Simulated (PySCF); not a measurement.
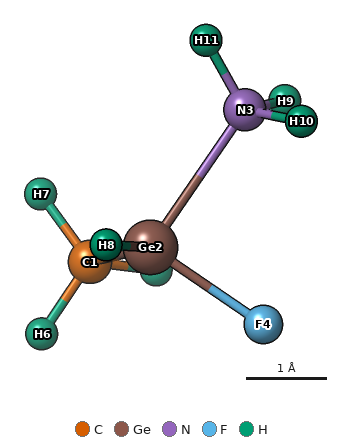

The starting structure (ball-and-stick view, seen at a tilt; atoms are numbered from 1 in the order of the input). Sticks mark near contacts. Bond lengths as drawn: C–Ge 1.97 Å, C–H 1.09 Å, F–Ge 1.72 Å, Ge–H 1.51 Å, Ge–N 2.10 Å and H–N 1.02 to 1.03 Å.

**Run report: CH7FGeN (charge +1), geometry relaxation**

- system: CH7FGeN, charge +1
- method: PBE0-D3(BJ)/def2-SVPD geometry optimisation, gas phase (PySCF 2.14.0)

### The input
```
{"job": {"xc": "PBE0", "basis": "def2-SVPD", "d3": "d3bj", "grid": 2, "kind": "geom"}, "charge": 1, "multiplicity": 1}
C      0.809937     1.257761     0.901330
Ge    -0.206106     0.530810    -0.619067
N     -0.724286    -1.453659    -0.178996
F      0.894486    -0.029493    -1.820808
H      1.713361     0.655181     1.013913
H      1.096726     2.285555     0.675465
H      0.222987     1.247635     1.816501
H     -1.429721     0.953173    -1.390905
H      0.035840    -1.921208     0.322334
H     -0.828065    -1.941065    -1.074895
H     -1.585159    -1.584690     0.355128
```

The first line tells a small driver script what to run in PySCF; the rest is the geometry in Å.

Run on 1 CPU thread, shared host.

Command:
```bash
OMP_NUM_THREADS=1 python <driver script> task.json out
```

### Log
```
step   0  E = -2272.86563877  max force = 0.016287
step   1  E = -2272.86961854  max force = 0.006809
step   2  E = -2272.86998379  max force = 0.002258
step   3  E = -2272.87003163  max force = 0.000808
step   4  E = -2272.87004307  max force = 0.000301
optimisation converged
```

### Trajectory as extended XYZ (Å, eV, eV/Å), 5 frames, from step=0 to step=4
```
11
Properties=species:S:1:pos:R:3:forces:R:3 step=0 energy=-61847.82427
C     0.8099    1.2578    0.9013   -0.6643  -0.3786  -0.8375
Ge   -0.2061    0.5308   -0.6191    0.5644  -0.6180   0.8325
N    -0.7243   -1.4537   -0.1790    0.2185   0.6912  -0.0606
F     0.8945   -0.0295   -1.8208    0.3440  -0.0636  -0.2461
H     1.7134    0.6552    1.0139    0.1634  -0.1940  -0.0205
H     1.0967    2.2856    0.6755    0.0274   0.2758  -0.1429
H     0.2230    1.2476    1.8165   -0.2305  -0.0234   0.3100
H    -1.4297    0.9532   -1.3909   -0.3501   0.2926   0.1044
H     0.0358   -1.9212    0.3223   -0.0421   0.0026   0.0120
H    -0.8281   -1.9411   -1.0749   -0.0095   0.0447   0.0236
H    -1.5852   -1.5847    0.3551   -0.0211  -0.0292   0.0252
11
Properties=species:S:1:pos:R:3:forces:R:3 step=1 energy=-61847.93256
C     0.7050    1.2271    0.8431    0.2662   0.0965   0.1187
Ge   -0.1514    0.4461   -0.6617    0.0583   0.2613  -0.2853
N    -0.6422   -1.4037   -0.1457   -0.0862  -0.3502  -0.0250
F     0.9823   -0.1011   -1.8649   -0.1652   0.0920   0.1932
H     1.6375    0.6764    1.0407   -0.0266   0.0316   0.0288
H     0.9653    2.2723    0.6184   -0.0265  -0.0332  -0.0205
H     0.0694    1.2150    1.7403   -0.0578  -0.0289  -0.0553
H    -1.4127    0.9758   -1.3403    0.0559  -0.0499   0.0118
H     0.1157   -1.8617    0.3710   -0.0245   0.0099  -0.0111
H    -0.7706   -1.9422   -1.0101   -0.0126  -0.0437   0.0542
H    -1.4976   -1.5034    0.4091    0.0190   0.0144  -0.0094
11
Properties=species:S:1:pos:R:3:forces:R:3 step=2 energy=-61847.94250
C     0.7198    1.2433    0.8463    0.0406  -0.0347   0.0436
Ge   -0.1555    0.4559   -0.6565    0.1161   0.0373   0.0351
N    -0.6541   -1.4299   -0.1533   -0.0107  -0.0219  -0.0508
F     0.9886   -0.0754   -1.8449   -0.0444  -0.0007   0.0008
H     1.6523    0.6970    1.0505   -0.0271  -0.0061  -0.0015
H     0.9744    2.2870    0.6133   -0.0320   0.0014  -0.0376
H     0.0762    1.2317    1.7372   -0.0209   0.0046  -0.0090
H    -1.4104    0.9817   -1.3403   -0.0242  -0.0315   0.0011
H     0.1008   -1.8895    0.3650   -0.0001   0.0230   0.0024
H    -0.7809   -1.9706   -1.0160   -0.0043   0.0099   0.0156
H    -1.5105   -1.5307    0.3987    0.0070   0.0188   0.0004
11
Properties=species:S:1:pos:R:3:forces:R:3 step=3 energy=-61847.94380
C     0.7204    1.2422    0.8514    0.0415  -0.0230  -0.0046
Ge   -0.1439    0.4573   -0.6577   -0.0206  -0.0203   0.0258
N    -0.6508   -1.4279   -0.1562    0.0032   0.0032  -0.0174
F     0.9794   -0.0822   -1.8594    0.0260   0.0092  -0.0046
H     1.6522    0.6989    1.0627   -0.0059   0.0024   0.0105
H     0.9683    2.2868    0.6147   -0.0075   0.0057  -0.0079
H     0.0667    1.2285    1.7350   -0.0170   0.0043  -0.0111
H    -1.4056    0.9766   -1.3341   -0.0182  -0.0028   0.0018
H     0.1036   -1.8889    0.3609   -0.0021   0.0024   0.0035
H    -0.7842   -1.9692   -1.0170   -0.0017   0.0090   0.0003
H    -1.5054   -1.5215    0.3995    0.0022   0.0098   0.0037
11
Properties=species:S:1:pos:R:3:forces:R:3 step=4 energy=-61847.94411
C     0.7212    1.2407    0.8522    0.0078  -0.0031   0.0003
Ge   -0.1433    0.4563   -0.6560   -0.0155  -0.0115  -0.0029
N    -0.6503   -1.4277   -0.1583    0.0057   0.0014  -0.0027
F     0.9849   -0.0773   -1.8560    0.0136   0.0049  -0.0104
H     1.6527    0.6988    1.0673   -0.0032   0.0002   0.0060
H     0.9661    2.2853    0.6122    0.0015   0.0017   0.0041
H     0.0631    1.2281    1.7326   -0.0050   0.0103  -0.0005
H    -1.4079    0.9725   -1.3314   -0.0005  -0.0008   0.0060
H     0.1035   -1.8891    0.3592   -0.0008  -0.0055   0.0008
H    -0.7845   -1.9675   -1.0196   -0.0026  -0.0008  -0.0026
H    -1.5049   -1.5194    0.3977   -0.0012   0.0032   0.0019
```

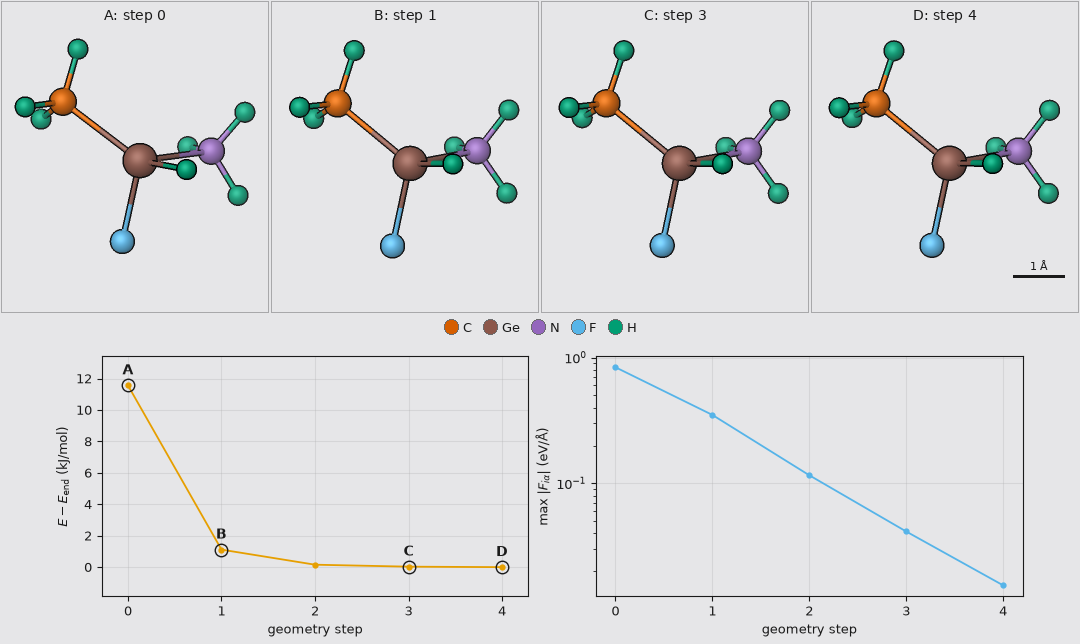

Frames of the relaxation (ball-and-stick view, seen at a tilt) above the curves, on which the letters mark them (steps are counted from 0).

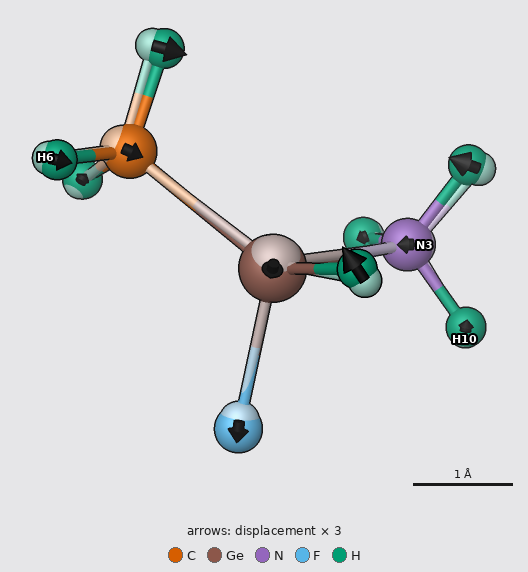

Start (faint) and end (solid) with the displacements as black arrows, magnified 3 times (ball-and-stick view, seen at a tilt). The two geometries are laid on each other by the best rigid fit. The largest move after the best rigid fit is that of H8, 0.14 Å. By element the largest moves are H 0.14 Å, Ge 0.08 Å, F 0.08 Å, C 0.08 Å, N 0.06 Å. Distances before and after: Ge2–N3 2.098 → 2.014 Å, C1–Ge2 1.968 → 1.907 Å, Ge2–H8 1.507 → 1.524 Å, Ge2–F4 1.723 → 1.731 Å. Among the angles that change: C1–Ge2–H8 135.3° → 126.0°, F4–Ge2–H8 104.6° → 109.8°, C1–Ge2–F4 109.2° → 112.3°. The energy falls by 11.6 kJ/mol in 4 geometry steps. Largest force component: 0.84 eV/Å at the start, 0.015 eV/Å at the end. (Atoms are counted from 1 in the order of the input.)

### Results in brief

| quantity | value |
| --- | --- |
| outcome | converged |
| total energy | −2272.870043 hartree |
| point group | C1 |
| wall time | 53 s |
| peak memory | 0.62 GiB |

Hardware used: one thread of Arm Neoverse V2. The machine was shared with other jobs.
